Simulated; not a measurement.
```xyz
5
charge -1, multiplicity 1
Si   -1.4622    0.8895   -0.0484
Si    0.5506    0.0613    0.1629
H    -1.9183   -0.4526   -0.6547
H     1.0961   -1.2994   -0.1946
H     1.7339    0.8011    0.7349
```

What structure does this define?

Formula Si2H3(-). The point group is Cs. All atoms lie on one plane. Coordination: 1 Si bent; 1 Si trigonal planar.

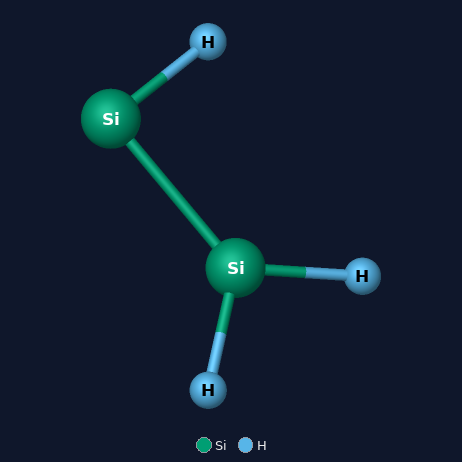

Simulated data, not a measurement (program: the program).

Time and hardware: the B3LYP-D4/def2-TZVPPD run behind this (5 atoms in its input) took 1.4 s of wall time on 2 threads of Arm Neoverse V2. The host was shared with other jobs. The program was a development build.
